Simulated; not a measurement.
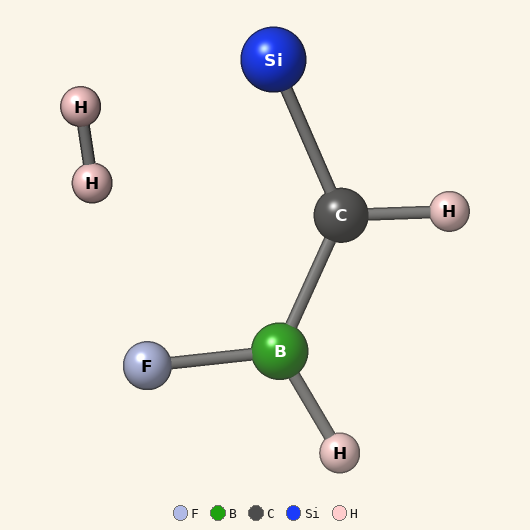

All atoms lie in one plane, which faces the viewer. The geometry was computed by an optimisation with PBE-D4/def2-SVP. No frequency run is at hand to confirm it as a minimum.

List the symmetry elements and name the point group.

Answer. It has 1 mirror plane, so the point group is Cs. The group has 2 operations. The geometry is achiral, and symmetry allows a dipole moment.

Run time: the calculation behind this (8 atoms in its input) needed 27 s on 2 threads of Arm Neoverse V2. The host was shared with other jobs. The program was a development build.
